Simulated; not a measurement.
# Sc3Be: a trial structure relaxed, part 2 of 3

Where does Sc3Be go from the start given, Ni3Sn (D0_19) type (P6_3/mmc, No. 194)?

DFT r2SCAN, scalar-relativistic, plane waves, PAW. Earlier steps stand in the parts before.

**3. A loose first relaxation**

Contents of input.yaml:

```yaml
crystal:
  lattice:
    - [5.7607539696, 0.0, 0.0]
    - [-2.8803769848, 4.9889592826, 0.0]
    - [0.0, 0.0, 4.6238939007]
  atoms:
    - { symbol: Sc, position: [0.833, 0.666, 0.25] }
    - { symbol: Sc, position: [0.167, 0.833, 0.75] }
    - { symbol: Sc, position: [0.334, 0.167, 0.25] }
    - { symbol: Sc, position: [0.167, 0.334, 0.75] }
    - { symbol: Sc, position: [0.833, 0.167, 0.25] }
    - { symbol: Sc, position: [0.666, 0.833, 0.75] }
    - { symbol: Be, position: [0.3333333333, 0.6666666667, 0.25] }
    - { symbol: Be, position: [0.6666666667, 0.3333333333, 0.75] }
basis:
  ecutwfc: 500
kpoints:
  mp_grid: { grid: [3, 3, 4] }
hamiltonian:
  xc: r2scan
scf:
  occupations: { method: gaussian, width: 0.1 }
  lower_state_search: "off"
output:
  forces: true
  stress: true
  eigenvalues: true
relax:
  adjacent_minimum: "off"
  f_tol: 0.04
  max_steps: 70
  cell: { stress_tol: 0.4 }
```

Started as:

```sh
$ dft run input.yaml --threads 1 --pin off --max-ram 2560MiB --backend cpu --events-out ev --progress --plain --runs-dir out
```

Log:

```text
Warning: RAYON_NUM_THREADS=1 ignored (pool sized by the plan → 1); use --threads N
Engine: dft, x86_64-unknown-linux-gnu
Pseudopotentials: kind: paw
Pseudopotential: Sc, paw, valence charge 11, recommended cutoff 500 eV (meta_gga), Sc.paw
Pseudopotential: Be, paw, valence charge 2, recommended cutoff 500 eV (meta_gga), Be.paw
Functional definition: r2SCAN
  parameter k0 = 0.174
  parameter k1 = 0.065
  parameter a1 = 4.9479
  exchange = r2scan_x(k0 = k0, k1 = k1, a1 = a1)
  correlation = r2scan_c
Crystal: 8 atoms, lattice volume = 132.891 Å³
Basis set: ecut = 500 eV, 3401 PW (Γ), exchange–correlation on 180×180×144 points (64 copies of the dense FFT grid, shifted against one another)
Bands: 43, of which v1, the nominal top of the filled ones, is band 35 counted from 1 (34 counted from 0)
Symmetry: 24 space group operations
Space group: P63/mmc (ITA 194), of the structure as read, at distance tolerance 5.1e-5 Å
k-points: 9 of 36
Non-local potential: Sc, projectors of the file, l = 0: 3, l = 1: 2, l = 2: 3, l = 3: 1
Non-local potential: Be, projectors of the file, l = 0: 2, l = 1: 2, l = 2: 1
PAW form: soft (Blöchl's): semilocal exchange-correlation on the pseudo side does not see the compensation charge
PAW frozen core: Sc, regenerated for the run's functional (the file was generated under x = pbe(κ = 0.804, μ = 0.2195149727645171), c = pbe(β = 0.06672455060314922))
PAW frozen core: Be, regenerated for the run's functional (the file was generated under x = pbe(κ = 0.804, μ = 0.2195149727645171), c = pbe(β = 0.06672455060314922))
PAW one-centre angular grid: Sc, 590 points (default); XC on 160 Gauss nodes
PAW one-centre angular grid: Be, 302 points (default); XC on 255 of its mesh's 2635 points in the sphere
Initial density: superposition of atomic densities (neutral atoms: chi_scale 0, normalization atom), corrected by the library's trained network
Initial wavefunctions: pseudopotential atomic-orbital guess
Functional: x = r2scan, c = r2scan; τ floored in thin density (d = 2e-4 eV/Å³)
SCF iter   1: F=-13027.620943 eV  HF=-13027.733389 eV  |F-HF|=1.12e-1  |Δ(HF+E_count)|=         —  Δρ=1.49e-2  dr2=5.49e-1  dr2_τ=9.23e-2  ethr=1.77e-3  ⟨swp⟩=6.8  Hψ=1754  notcnv=0
preconditioner: auto → Kerker (q_TF=auto, 2.452 Å⁻¹)  [metal: Δε(μ)=0.057 eV  Ē_g=3.077 eV  σ=0.100 eV  W_gap=0.30  n_scr=26 (ndim 8)  ℏωp=15.1 eV  f_vac=0.000  D(μ)=9.45/eV (n_scr^D=94)]
SCF iter   2: F=-13027.862261 eV  HF=-13027.975221 eV  |F-HF|=1.13e-1  |Δ(HF+E_count)|=   2.42e-1  Δρ=7.10e-3  dr2=1.62e-1  dr2_τ=2.40e-3  ethr=7.85e-4  ⟨swp⟩=2.2  Hψ=709  notcnv=0  defer=9
SCF iter   3: F=-13027.948304 eV  HF=-13027.950375 eV  |F-HF|=2.07e-3  |Δ(HF+E_count)|=   2.48e-2  Δρ=1.56e-3  dr2=6.03e-3  dr2_τ=6.05e-4  ethr=2.32e-4  ⟨swp⟩=2.3  Hψ=643  notcnv=0  defer=9
SCF iter   4: F=-13027.950618 eV  HF=-13027.950816 eV  |F-HF|=1.98e-4  |Δ(HF+E_count)|=   4.41e-4  Δρ=4.43e-4  dr2=5.55e-4  dr2_τ=1.14e-5  ethr=8.61e-6  ⟨swp⟩=2.1  Hψ=521  notcnv=0  defer=8
SCF iter   5: F=-13027.950846 eV  HF=-13027.950845 eV  |F-HF|=1.76e-6  |Δ(HF+E_count)|=   2.84e-5  Δρ=6.98e-5  dr2=5.51e-6  dr2_τ=5.73e-7  ethr=7.93e-7  ⟨swp⟩=2.0  Hψ=509  notcnv=0  defer=8
SCF iter   6: F=-13027.950806 eV  HF=-13027.950806 eV  |F-HF|=3.41e-8  |Δ(HF+E_count)|=   3.89e-5  Δρ=2.12e-5  dr2=7.56e-7  dr2_τ=1.15e-8  ethr=7.87e-9  ⟨swp⟩=2.1  Hψ=522  notcnv=0  defer=8
SCF iter   7: F=-13027.950806 eV  HF=-13027.950806 eV  |F-HF|=3.18e-10  |Δ(HF+E_count)|=   1.67e-7  Δρ=3.17e-6  dr2=1.20e-8  dr2_τ=5.57e-10  ethr=1.43e-10  ⟨swp⟩=6.1  Hψ=1368  notcnv=0
SCF 1 converged in 7 iterations: F = -13027.950806 eV  dr2 = 1.20e-8
relax step   1: F+E_penalty+E_count = -13027.95080589 eV  Δ(F+E_penalty+E_count) = +0.000e0 eV  max|allowed force component| = 1.462e0 eV/Å  Δτ_max = 0.0000 Å  P = +16.020 GPa  Ω = 132.891 Å³  (7 SCF iters, dr2 threshold 1.00e-7 eV, accepted)
Crystal: 8 atoms, lattice volume = 152.613 Å³
Basis set: ecut = 500 eV, 3821 PW (Γ), exchange–correlation on 180×180×144 points (64 copies of the dense FFT grid, shifted against one another)
Initial density: handed on by an earlier stage of this run
Initial wavefunctions: those handed on with the density
SCF iter   1: F=-13027.841158 eV  HF=-13027.518016 eV  |F-HF|=3.23e-1  |Δ(HF+E_count)|=         —  Δρ=2.15e-2  dr2=2.26e0  dr2_τ=5.32e0  ethr=3.10e-3  ⟨swp⟩=8.4  Hψ=1494  notcnv=0
preconditioner: auto → Kerker (q_TF=auto, 2.396 Å⁻¹)  [metal: Δε(μ)=0.012 eV  Ē_g=2.787 eV  σ=0.100 eV  W_gap=0.07  n_scr=26 (ndim 8)  ℏωp=14.1 eV  f_vac=0.000  D(μ)=14.79/eV (n_scr^D=192)]
SCF iter   2: F=-13029.062954 eV  HF=-13029.283549 eV  |F-HF|=2.21e-1  |Δ(HF+E_count)|=    1.77e0  Δρ=8.56e-3  dr2=3.60e-1  dr2_τ=8.91e-3  ethr=3.10e-3  ⟨swp⟩=2.6  Hψ=734  notcnv=0  defer=9
SCF iter   3: F=-13029.218629 eV  HF=-13029.257273 eV  |F-HF|=3.86e-2  |Δ(HF+E_count)|=   2.63e-2  Δρ=3.14e-3  dr2=5.41e-2  dr2_τ=1.12e-3  ethr=5.14e-4  ⟨swp⟩=2.1  Hψ=545  notcnv=0  defer=9
SCF iter   4: F=-13029.244305 eV  HF=-13029.248009 eV  |F-HF|=3.70e-3  |Δ(HF+E_count)|=   9.26e-3  Δρ=1.06e-3  dr2=5.18e-3  dr2_τ=4.71e-5  ethr=7.73e-5  ⟨swp⟩=2.0  Hψ=474  notcnv=0  defer=9
SCF iter   5: F=-13029.246863 eV  HF=-13029.246949 eV  |F-HF|=8.67e-5  |Δ(HF+E_count)|=   1.06e-3  Δρ=2.99e-4  dr2=2.33e-4  dr2_τ=6.91e-6  ethr=7.39e-6  ⟨swp⟩=2.0  Hψ=517  notcnv=0  defer=9
SCF iter   6: F=-13029.246902 eV  HF=-13029.246905 eV  |F-HF|=3.27e-6  |Δ(HF+E_count)|=   4.38e-5  Δρ=8.56e-5  dr2=1.55e-5  dr2_τ=2.28e-7  ethr=3.33e-7  ⟨swp⟩=2.0  Hψ=485  notcnv=0  defer=9
SCF iter   7: F=-13029.246905 eV  HF=-13029.246907 eV  |F-HF|=1.58e-6  |Δ(HF+E_count)|=   1.14e-6  Δρ=2.98e-5  dr2=2.73e-6  dr2_τ=3.95e-8  ethr=2.22e-8  ⟨swp⟩=2.1  Hψ=469  notcnv=0  defer=9
SCF iter   8: F=-13029.246906 eV  HF=-13029.246906 eV  |F-HF|=3.11e-7  |Δ(HF+E_count)|=   2.52e-7  Δρ=9.33e-6  dr2=4.41e-7  dr2_τ=2.39e-9  ethr=1.14e-9  ⟨swp⟩=8.7  Hψ=1515  notcnv=0
SCF 2 converged in 8 iterations: F = -13029.246906 eV  dr2 = 4.41e-7
relax step   2: F+E_penalty+E_count = -13029.24690603 eV  Δ(F+E_penalty+E_count) = -1.296e0 eV  max|allowed force component| = 5.882e-1 eV/Å  Δτ_max = 0.1101 Å  P = +2.932 GPa  Ω = 152.613 Å³  energy of the carried Pulay correction = -1.073e-2 eV  (8 SCF iters, dr2 threshold 8.00e-7 eV, accepted)
Crystal: 8 atoms, lattice volume = 154.520 Å³
Basis set: ecut = 500 eV, 3941 PW (Γ), exchange–correlation on 180×180×144 points (64 copies of the dense FFT grid, shifted against one another)
iter 1 solved again at ethr=2.73e-5 eV; its pass at ethr=3.10e-3 eV (dr2=1.91e-2 eV) is discarded
SCF iter   1: F=-13029.318243 eV  HF=-13029.293479 eV  |F-HF|=2.48e-2  |Δ(HF+E_count)|=         —  Δρ=2.13e-3  dr2=1.87e-2  dr2_τ=5.33e-2  ethr=2.73e-5  ⟨swp⟩=1.2  Hψ=1790  notcnv=0
preconditioner: auto → Kerker (q_TF=auto, 2.391 Å⁻¹)  [metal: Δε(μ)=0.025 eV  Ē_g=2.764 eV  σ=0.100 eV  W_gap=0.14  n_scr=32 (ndim 8)  ℏωp=14.0 eV  f_vac=0.000  D(μ)=13.57/eV (n_scr^D=150)]
SCF iter   2: F=-13029.327375 eV  HF=-13029.330634 eV  |F-HF|=3.26e-3  |Δ(HF+E_count)|=   3.72e-2  Δρ=8.52e-4  dr2=4.57e-3  dr2_τ=9.24e-5  ethr=2.68e-5  ⟨swp⟩=2.0  Hψ=672  notcnv=0
SCF iter   3: F=-13029.329401 eV  HF=-13029.330104 eV  |F-HF|=7.03e-4  |Δ(HF+E_count)|=   5.30e-4  Δρ=4.05e-4  dr2=9.78e-4  dr2_τ=1.40e-5  ethr=6.52e-6  ⟨swp⟩=2.0  Hψ=487  notcnv=0
SCF iter   4: F=-13029.329927 eV  HF=-13029.329934 eV  |F-HF|=7.40e-6  |Δ(HF+E_count)|=   1.70e-4  Δρ=9.47e-5  dr2=1.87e-5  dr2_τ=9.05e-7  ethr=1.40e-6  ⟨swp⟩=2.0  Hψ=526  notcnv=0
SCF iter   5: F=-13029.329872 eV  HF=-13029.329873 eV  |F-HF|=3.97e-7  |Δ(HF+E_count)|=   6.16e-5  Δρ=2.73e-5  dr2=1.53e-6  dr2_τ=6.33e-8  ethr=2.66e-8  ⟨swp⟩=2.0  Hψ=469  notcnv=0
SCF iter   6: F=-13029.329873 eV  HF=-13029.329873 eV  |F-HF|=2.93e-8  |Δ(HF+E_count)|=   1.17e-8  Δρ=7.53e-6  dr2=1.12e-7  dr2_τ=4.40e-9  ethr=1.14e-9  ⟨swp⟩=5.0  Hψ=1338  notcnv=0
SCF 3 converged in 6 iterations: F = -13029.329873 eV  dr2 = 1.12e-7
relax step   3: F+E_penalty+E_count = -13029.32987284 eV  Δ(F+E_penalty+E_count) = -8.297e-2 eV  max|allowed force component| = 3.822e-1 eV/Å  Δτ_max = 0.0106 Å  P = +2.091 GPa  Ω = 154.520 Å³  energy of the carried Pulay correction = -1.169e-2 eV  (6 SCF iters, dr2 threshold 8.00e-7 eV, accepted)
Crystal: 8 atoms, lattice volume = 159.275 Å³
Basis set: ecut = 500 eV, 4061 PW (Γ), exchange–correlation on 180×180×144 points (64 copies of the dense FFT grid, shifted against one another)
iter 1 solved again at ethr=1.12e-4 eV; its pass at ethr=3.10e-3 eV (dr2=7.83e-2 eV) is discarded
SCF iter   1: F=-13029.352209 eV  HF=-13029.241978 eV  |F-HF|=1.10e-1  |Δ(HF+E_count)|=         —  Δρ=3.91e-3  dr2=7.54e-2  dr2_τ=2.47e-1  ethr=1.12e-4  ⟨swp⟩=1.0  Hψ=1853  notcnv=0
preconditioner: auto → Kerker (q_TF=auto, 2.379 Å⁻¹)  [metal: Δε(μ)=0.070 eV  Ē_g=2.706 eV  σ=0.100 eV  W_gap=0.38  n_scr=32 (ndim 8)  ℏωp=13.8 eV  f_vac=0.000  D(μ)=11.49/eV (n_scr^D=136)]
SCF iter   2: F=-13029.387169 eV  HF=-13029.403449 eV  |F-HF|=1.63e-2  |Δ(HF+E_count)|=   1.61e-1  Δρ=1.83e-3  dr2=2.24e-2  dr2_τ=2.67e-4  ethr=1.08e-4  ⟨swp⟩=2.1  Hψ=740  notcnv=0
SCF iter   3: F=-13029.397626 eV  HF=-13029.400069 eV  |F-HF|=2.44e-3  |Δ(HF+E_count)|=   3.38e-3  Δρ=7.63e-4  dr2=3.41e-3  dr2_τ=6.50e-5  ethr=3.21e-5  ⟨swp⟩=2.0  Hψ=500  notcnv=0
SCF iter   4: F=-13029.399378 eV  HF=-13029.399430 eV  |F-HF|=5.15e-5  |Δ(HF+E_count)|=   6.39e-4  Δρ=2.23e-4  dr2=1.19e-4  dr2_τ=4.70e-6  ethr=4.88e-6  ⟨swp⟩=2.0  Hψ=524  notcnv=0
SCF iter   5: F=-13029.399374 eV  HF=-13029.399377 eV  |F-HF|=3.66e-6  |Δ(HF+E_count)|=   5.26e-5  Δρ=6.51e-5  dr2=1.06e-5  dr2_τ=4.12e-7  ethr=1.70e-7  ⟨swp⟩=2.0  Hψ=460  notcnv=0
SCF iter   6: F=-13029.399377 eV  HF=-13029.399377 eV  |F-HF|=1.05e-7  |Δ(HF+E_count)|=   4.55e-7  Δρ=1.26e-5  dr2=3.71e-7  dr2_τ=1.14e-8  ethr=1.14e-9  ⟨swp⟩=3.7  Hψ=1470  notcnv=0
SCF 4 converged in 6 iterations: F = -13029.399377 eV  dr2 = 3.71e-7
relax step   4: F+E_penalty+E_count = -13029.39937680 eV  Δ(F+E_penalty+E_count) = -6.950e-2 eV  max|allowed force component| = 3.558e-2 eV/Å  Δτ_max = 0.0229 Å  P = +0.218 GPa  Ω = 159.275 Å³  energy of the carried Pulay correction = -1.403e-2 eV  (6 SCF iters, dr2 threshold 8.00e-7 eV, accepted)
Basis set: ecut = 500 eV, 4061 PW (Γ), exchange–correlation on 192×192×144 points (64 copies of the dense FFT grid, shifted against one another)
Initial wavefunctions: pseudopotential atomic-orbital guess (no wavefunctions were taken with the density)
iter 1 solved again at ethr=4.66e-7 eV; its pass at ethr=3.10e-3 eV (dr2=3.27e-4 eV) is discarded
SCF iter   1: F=-13029.417554 eV  HF=-13029.417442 eV  |F-HF|=1.12e-4  |Δ(HF+E_count)|=         —  Δρ=5.50e-4  dr2=5.61e-5  dr2_τ=4.89e-4  ethr=4.66e-7  ⟨swp⟩=3.1  Hψ=2650  notcnv=0
preconditioner: auto → Kerker (q_TF=auto, 2.379 Å⁻¹)  [metal: Δε(μ)=0.083 eV  Ē_g=2.723 eV  σ=0.100 eV  W_gap=0.44  n_scr=32 (ndim 8)  ℏωp=13.8 eV  f_vac=0.000  D(μ)=12.14/eV (n_scr^D=136)]
SCF iter   2: F=-13029.417551 eV  HF=-13029.417528 eV  |F-HF|=2.31e-5  |Δ(HF+E_count)|=   8.56e-5  Δρ=2.93e-4  dr2=1.68e-5  dr2_τ=2.03e-5  ethr=8.02e-8  ⟨swp⟩=3.0  Hψ=763  notcnv=0
SCF iter   3: F=-13029.417559 eV  HF=-13029.417559 eV  |F-HF|=2.13e-7  |Δ(HF+E_count)|=   3.11e-5  Δρ=1.61e-5  dr2=9.93e-8  dr2_τ=1.08e-7  ethr=2.40e-8  ⟨swp⟩=2.0  Hψ=742  notcnv=0
SCF iter   4: F=-13029.417513 eV  HF=-13029.417513 eV  |F-HF|=1.04e-8  |Δ(HF+E_count)|=   4.60e-5  Δρ=3.28e-6  dr2=1.60e-8  dr2_τ=2.20e-9  ethr=7.31e-12  ⟨swp⟩=6.3  Hψ=1555  notcnv=0
SCF iter   5: F=-13029.417513 eV  HF=-13029.417513 eV  |F-HF|=8.37e-11  |Δ(HF+E_count)|=   1.49e-8  Δρ=8.79e-7  dr2=1.57e-9  dr2_τ=9.45e-11  ethr=7.31e-12  ⟨swp⟩=4.2  Hψ=1183  notcnv=0
SCF 5 converged in 5 iterations: F = -13029.417513 eV  dr2 = 1.57e-9
relax step   5: F+E_penalty+E_count = -13029.41751323 eV  Δ(F+E_penalty+E_count) = -1.814e-2 eV  max|allowed force component| = 3.532e-2 eV/Å  Δτ_max = 0.0000 Å  P = +0.259 GPa  Ω = 159.275 Å³  stress off target by 2.90e-1 GPa  SCF on the basis re-selected at this cell (its energy is not comparable with the rows above)  (5 SCF iters)
basis re-selected at this cell: Δ(F+E_penalty+E_count) = -1.814e-2 eV, ΔP = +0.041 GPa vs the last step (what re-selecting the basis moved, of the pressure what is left beyond the Pulay correction that the steps carried, after the strain that the cell walked since its last selection, with what the two solves' SCF thresholds leave and, on support functions, any second-order correction that the steps lacked; it is no measure of the basis error at this ecutwfc). The dense FFT grid was sized anew with the basis: this SCF ran on 48×48×36 points, the steps before it on 45×45×36, so part of this shift can come from that change (see relax.cell in the input reference). This SCF's stress stands 2.90e-1 GPa from its target on what of the cell is left free (relax.cell.stress_tol is 4.00e-1 GPa) and its largest allowed force component is 3.53e-2 eV/Å (relax.f_tol is 4.00e-2 eV/Å): within both
SCF converged after 5 iterations
Free energy (F): -13029.417513 eV
Harris-Foulkes:  -13029.417513 eV  (|F-HF|=8.37e-11)
Internal energy: -13029.356808 eV  (E = F + TS)
E sigma→0 (E₀):  -13029.387161 eV
Entropy (-TS):   -0.060705 eV (-7.588 meV/atom)
Fermi energy:    9.443257 eV
--- Per-component energies (eV) ---
  E_band       = -1050.054779
  E_kinetic    = 1601.858352
  E_local      = -5225.564051  (includes V_loc(G=0)·N_el)
  E_nonlocal   = 502.256649
  E_hartree    = 1819.295337
  E_xc         = -637.215273
  E_vxc        = -891.303212  (∫ρ·V_xc dr)
  E_paw        = -5906.830282  (= ΣΔE_a)
  E_vpaw       = -733.120674  (= ΣTr[D̂ρ^β])
  E_aug_tail   = 0.000029  (compensation charges beyond the density's cutoff)
  E_vtau       = 57.227372  (kinetic-family band-sum trace: ∫τ·v_τ [+ j·A + Jᵃ·Aᵃ] dr)
  E_ewald      = -5181.702565
  E_core_change = -1.455005  (= ΣΔE_core)
  E_smearing   = -0.060705  (= −TS)
  E_closure    = 0.000000  (closes the sum)
  Σ components = -13029.417513   (vs F -13029.417513, Δ=0.00e0)
--- Forces (eV/Å), atoms counted from 1 ---
  atom   1  Sc     0.00000000     0.03531964     0.00000000
  atom   2  Sc    -0.03058771     0.01765982     0.00000000
  atom   3  Sc    -0.03058771    -0.01765982     0.00000000
  atom   4  Sc    -0.00000000    -0.03531964     0.00000000
  atom   5  Sc     0.03058771    -0.01765982     0.00000000
  atom   6  Sc     0.03058771     0.01765982     0.00000000
  atom   7  Be    -0.00000000    -0.00000000     0.00000000
  atom   8  Be     0.00000000     0.00000000     0.00000000
  max |Σ_I F_I| component: 1.16e-17 eV/Å
--- Stress (GPa, compression-positive) ---
        0.242708       0.000000       0.000000
        0.000000       0.242708       0.000000
        0.000000       0.000000       0.290270
  P = ⅓ Tr σ = 0.2586 GPa (2.586 kbar)
--- Band table (eV; the first three rows and the last of 9) ---
  k-point 0: bands = ["-42.1746", "-42.0839", "-42.0826", "-42.0826", "-42.0393", "-42.0393", "-20.1356", "-20.0496", "-19.9976", "-19.8829", "-19.8829", "-19.8580", "-19.8580", "-19.8492", "-19.8492", "-19.6921", "-19.6408", "-19.6408", "-19.5865", "-19.5437", "-19.5437", "-19.5225", "-19.5225", "-19.5067", "3.1191", "6.0106", "7.6039", "7.7582", "7.8663", "7.8663", "8.0822", "8.0822", "8.2357", "9.0516", "9.0516", "9.4918", "9.4918", "9.5165", "9.6794", "9.9221", "10.8478", "10.8478", "11.0381"]
  k-point 1: bands = ["-42.1614", "-42.0973", "-42.0762", "-42.0762", "-42.0456", "-42.0456", "-20.1272", "-20.0776", "-19.9703", "-19.9703", "-19.9244", "-19.9071", "-19.9071", "-19.7299", "-19.7299", "-19.6653", "-19.6451", "-19.6234", "-19.6234", "-19.5445", "-19.5445", "-19.5342", "-19.5217", "-19.5217", "3.5803", "5.7940", "7.2071", "7.3041", "8.1740", "8.1740", "8.2422", "8.2422", "8.3086", "9.2331", "9.2331", "9.2440", "9.2440", "9.7660", "9.9443", "10.0313", "11.0147", "11.0147", "11.0490"]
  k-point 2: bands = ["-42.1294", "-42.1294", "-42.0609", "-42.0609", "-42.0609", "-42.0609", "-20.1059", "-20.1059", "-19.9785", "-19.9785", "-19.9785", "-19.9785", "-19.7837", "-19.7837", "-19.6327", "-19.6327", "-19.6327", "-19.6327", "-19.6002", "-19.6002", "-19.5371", "-19.5371", "-19.5371", "-19.5371", "4.7790", "4.7790", "6.7777", "6.7777", "8.4571", "8.4571", "8.4571", "8.4571", "9.3370", "9.3370", "9.3370", "9.3370", "9.3508", "9.3508", "10.1095", "10.1095", "10.7919", "10.7919", "10.7919"]
  k-point 8: bands = ["-42.1120", "-42.1120", "-42.0784", "-42.0784", "-42.0609", "-42.0609", "-19.9707", "-19.9707", "-19.9631", "-19.9631", "-19.8926", "-19.8926", "-19.8273", "-19.8273", "-19.7542", "-19.7542", "-19.6912", "-19.6912", "-19.6054", "-19.6054", "-19.5480", "-19.5480", "-19.5444", "-19.5444", "5.7486", "5.7486", "6.5193", "6.5193", "7.0034", "7.0034", "8.5860", "8.5860", "8.9341", "8.9341", "9.7865", "9.7865", "9.9264", "9.9264", "10.2063", "10.2063", "10.9495", "10.9495", "10.9616"]
--- Relaxed structure (4 steps of the walk, 4 accepted, 1 SCFs on fresh bases) ---
  F+E_penalty+E_count = -13029.41751323 eV   max|allowed force component| = 3.532e-2 eV/Å   (the final SCF, on the basis selected at the relaxed cell)
  cell:  # Å, volume = 159.2755 Å³
    - [6.176427216548828, 0.0, 0.0]
    - [-3.088213608274414, 5.348942874156895, 0.0]
    - [0.0, 0.0, 4.821071901393283]
  atoms:
    - { symbol: Sc, position: [0.8253226341279727, 0.6506452682559455, 0.25] }
    - { symbol: Sc, position: [0.1746773658720272, 0.8253226341279727, 0.75] }
    - { symbol: Sc, position: [0.34935473174405446, 0.17467736587202717, 0.25] }
    - { symbol: Sc, position: [0.17467736587202717, 0.34935473174405435, 0.75] }
    - { symbol: Sc, position: [0.8253226341279726, 0.17467736587202717, 0.25] }
    - { symbol: Sc, position: [0.6506452682559456, 0.8253226341279727, 0.75] }
    - { symbol: Be, position: [0.33333333333333326, 0.6666666666666666, 0.25] }
    - { symbol: Be, position: [0.6666666666666667, 0.33333333333333326, 0.75] }
```

Run time: 41 s. Hardware: 1 thread of Intel Xeon 6975P-C (Granite Rapids), shared host; peak memory 0.81 GiB.

Step by step:

| step | energy from step 1 (eV/cell) | largest force component (eV/Å) | pressure (GPa) | volume (Å³) |
| --- | --- | --- | --- | --- |
| 1 | 0.0000 | 1.4623 | 16.02 | 132.89 |
| 2 | -1.2961 | 0.5882 | 2.93 | 152.61 |
| 3 | -1.3791 | 0.3822 | 2.09 | 154.52 |
| 4 | -1.4486 | 0.0356 | 0.22 | 159.28 |
| 5 | -1.4667 | 0.0353 | 0.26 | 159.28 |

Step 1 is the start. Step 5 repeats the geometry before it on a plane-wave basis chosen anew for that cell, so its energy need not be comparable with the rows above.

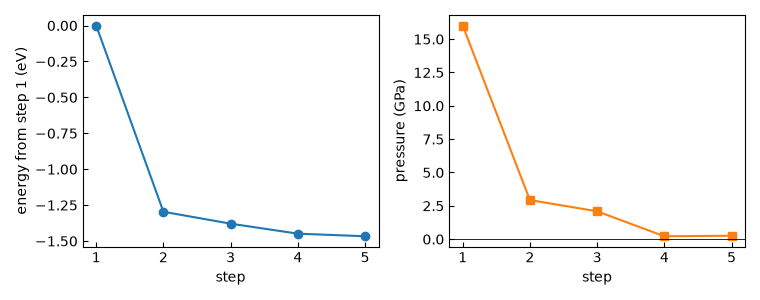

Energy and pressure along the relaxation.

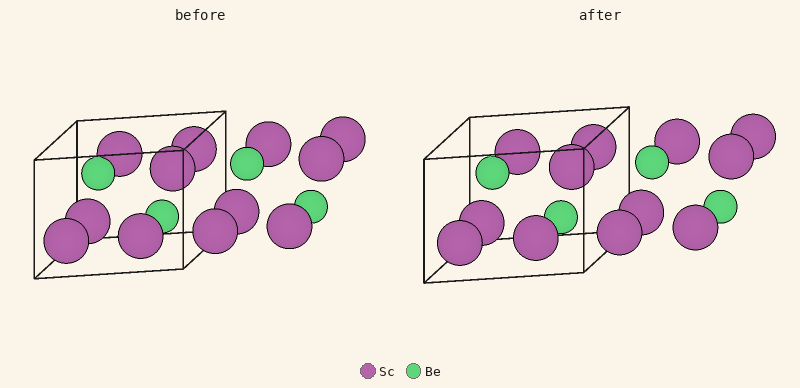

The structure before (left) and after (right) the relaxation, drawn at the same scale.

|  | before | after | change |
| --- | --- | --- | --- |
| a (Å) | 5.761 | 6.176 | +7.2 % |
| b (Å) | 5.761 | 6.176 | +7.2 % |
| c (Å) | 4.624 | 4.821 | +4.3 % |
| volume (Å³/atom) | 16.61 | 19.91 | +19.9 % |
| shortest distance (Å) | 2.846 | 2.940 | +3.3 % |
| space group (0.01 Å) | P6_3/mmc | P6_3/mmc | same |

The run keeps the 24 symmetry operations of the start, so it could not have lowered the symmetry.

(Continued in part 3 of 3.)
